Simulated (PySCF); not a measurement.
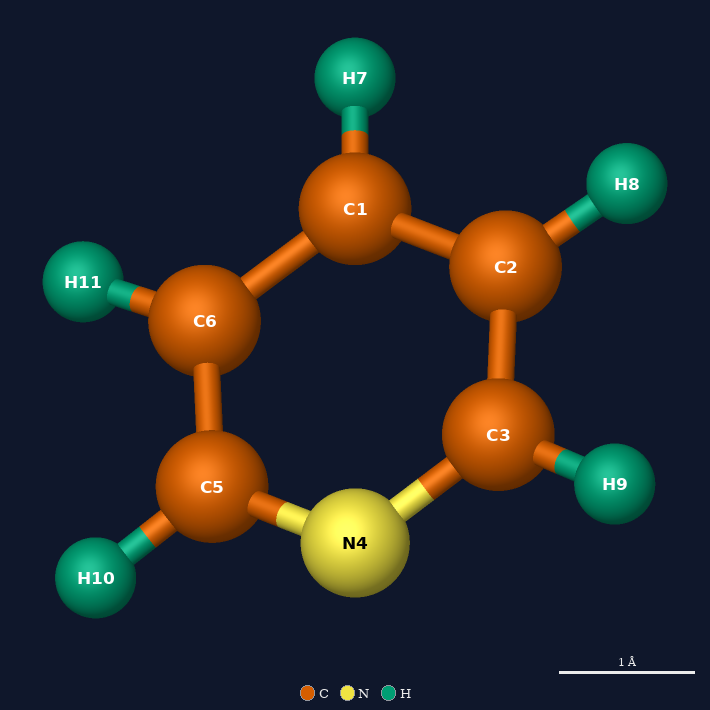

The view is orthographic, and the bar gives the scale. The computed structure is the end point of a PBE0-D3(BJ)/def2-SVP optimisation. No frequency run is at hand to confirm it as a minimum.

Write Cartesian coordinates in Å in the frame of the picture: x to the right, y up, z towards the viewer, origin at the mean of the atomic positions.

```xyz
11
C5H5N
C    0.00   1.06  -0.55
C    1.12   0.63   0.16
C    1.06  -0.62   0.79
N    0.00  -1.42   0.74
C   -1.06  -1.00   0.06
C   -1.12   0.22  -0.61
H    0.00   2.03  -1.06
H    2.01   1.24   0.23
H    1.92  -0.98   1.36
H   -1.92  -1.68   0.03
H   -2.02   0.52  -1.15
```

Time and hardware: the PBE0-D3(BJ)/def2-SVP geometry optimisation behind this (11 atoms in its input) took 32 s on one thread (processor not recorded).
